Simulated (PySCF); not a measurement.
## Run report: C5H5Cl, excited-state calculation

C5H5Cl, SMILES ClC1=CC=CC1, computed with TDDFT PBE0/def2-SVPD, vertical, gas phase, core orbitals frozen in the response (PySCF 2.14.0).

The geometry comes from this level: GFN2-xTB. It belongs to a series of runs on one base structure; here: PBE0/def2-SVPD; 12 states; guess sap; conv 1e-06.

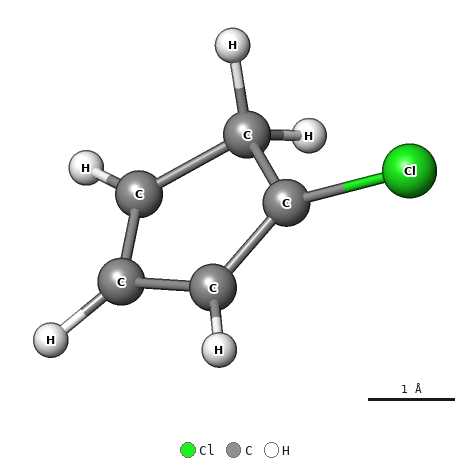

*The structure as given in the input (ball-and-stick view, seen at a tilt).*

Bond lengths as drawn: C–C 1.34 to 1.49 Å, C–Cl 1.71 Å and C–H 1.07 to 1.09 Å.

**The input**
```
{"job": {"kind": "uv", "xc": "PBE0", "basis": "def2-SVPD", "nstates": 12, "ntriplets": 0, "tda": false, "scf": {"guess": "sap", "conv": 1e-06}}, "charge": 0, "multiplicity": 1}
Cl    -2.569757     1.124013     0.203930
C     -0.971959     0.541489     0.019924
C      0.061787     1.162506    -0.568932
C      1.215541     0.293671    -0.488587
C      0.885420    -0.841948     0.141266
C     -0.554679    -0.799097     0.533452
H      0.057772     2.133793    -1.026287
H      2.179409     0.554016    -0.886166
H      1.521440    -1.680180     0.354803
H     -1.130339    -1.606226     0.077051
H     -0.689210    -0.879366     1.613581
```

The first line tells a small driver script what to run in PySCF; the rest is the geometry in Å.

Machine: 1 CPU thread, shared host.

Run as:
```bash
OMP_NUM_THREADS=1 python <driver script> task.json out
```

**Log**
```
final grid: 94648 points
cycle   1  E = -543.5773845017  dE =  9.999e+01  |g| = 1.258e+01  |ddm| = 4.657e+02
cycle   2  E = -392.5050848775  dE =  1.511e+02  |g| = 1.517e+01  |ddm| = 4.753e+02
cycle   3  E = -628.1014970001  dE = -2.356e+02  |g| = 8.017e+00  |ddm| = 1.556e+02
cycle   4  E = -630.3637727937  dE = -2.262e+00  |g| = 6.512e+00  |ddm| = 5.827e+01
cycle   5  E = -640.2629292403  dE = -9.899e+00  |g| = 5.056e+00  |ddm| = 5.118e+01
cycle   6  E = -651.8097151826  dE = -1.155e+01  |g| = 1.801e+00  |ddm| = 2.213e+01
cycle   7  E = -652.9422214591  dE = -1.133e+00  |g| = 6.231e-01  |ddm| = 5.284e+00
cycle   8  E = -652.9512671899  dE = -9.046e-03  |g| = 6.068e-01  |ddm| = 2.492e+00
cycle   9  E = -653.0477074362  dE = -9.644e-02  |g| = 1.234e-01  |ddm| = 1.429e+00
cycle  10  E = -653.0504642451  dE = -2.757e-03  |g| = 6.375e-02  |ddm| = 2.863e-01
cycle  11  E = -653.0513113671  dE = -8.471e-04  |g| = 3.456e-02  |ddm| = 1.307e-01
cycle  12  E = -653.0515824659  dE = -2.711e-04  |g| = 1.789e-02  |ddm| = 1.325e-01
cycle  13  E = -653.0516648267  dE = -8.236e-05  |g| = 3.688e-03  |ddm| = 5.160e-02
cycle  14  E = -653.0516677105  dE = -2.884e-06  |g| = 1.870e-03  |ddm| = 1.101e-02
cycle  15  E = -653.0516685829  dE = -8.724e-07  |g| = 2.905e-04  |ddm| = 3.726e-03
converged SCF energy = -653.0516685829

Static polarisability (au): isotropic 69.550, principal 47.156 71.858 89.637

Singlet excitations
state   eV       nm        f      main configurations
  1   4.7714    259.8   0.13576   H->L 0.98
  2   5.9653    207.8   0.00221   H->L+1 0.93
  3   6.2208    199.3   0.00512   H->L+2 0.92
  4   6.4458    192.3   0.00010   H-1->L 0.98
  5   6.5795    188.4   0.00241   H->L+3 0.51, H-2->L 0.48
  6   6.9279    179.0   0.00415   H->L+4 0.92
  7   7.0068    176.9   0.00586   H->L+5 0.88
  8   7.5385    164.5   0.00265   H->L+6 0.83, H->L+8 0.13
  9   7.5402    164.4   0.13823   H->L+7 0.33, H->L+3 0.28, H-2->L 0.26
 10   7.7081    160.8   0.00011   H->L+8 0.81, H->L+6 0.14
 11   7.8300    158.3   0.00943   H->L+9 0.94
 12   7.8747    157.4   0.09035   H->L+7 0.58, H-3->L 0.21, H-2->L 0.11
```

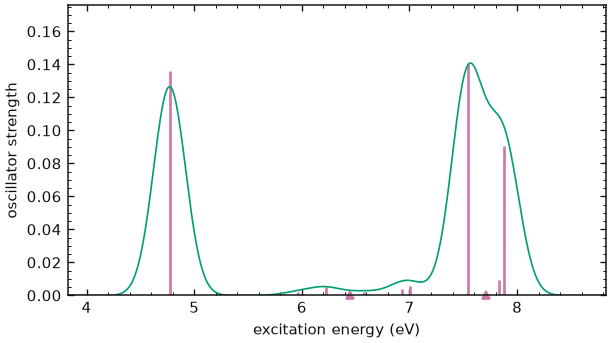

*Computed excitations as sticks (degenerate states added up, dark ones marked on the axis), with a Gaussian envelope of 0.35 eV full width at half maximum, scaled to the tallest.*

Of the 12 states the lowest lies at 4.77 eV (f = 0.136); the strongest line is at 7.54 eV, or 164 nm (f = 0.141, summed over 2 states that lie within 0.004 eV).

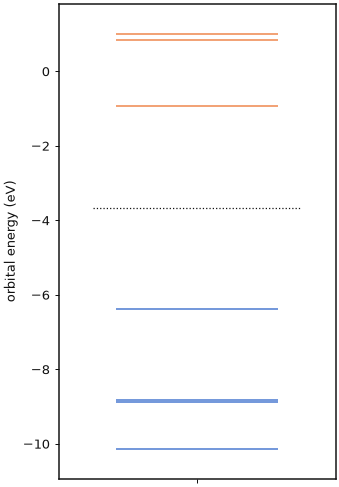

*Orbital energies near the frontier; the dotted line parts filled from empty levels, and levels within 0.02 eV of each other stand side by side.*

Highest filled −6.39 eV, lowest empty −0.93 eV, 5.46 eV apart.

**Results in brief**

- outcome: converged
- total energy: −653.051669 hartree
- HOMO: −6.39 eV
- LUMO: −0.93 eV
- dipole moment: 1.50 D
- mean polarisability: 69.55 a.u.
- lowest excitation: 4.77 eV
- wall time: 21 s
- peak memory: 0.69 GiB

**Notes**

Settings chosen away from the usual ones: PBE0/def2-SVPD; 12 states; guess sap; conv 1e-06.

Hardware: one thread of Arm Neoverse V1. The machine was shared with other jobs.
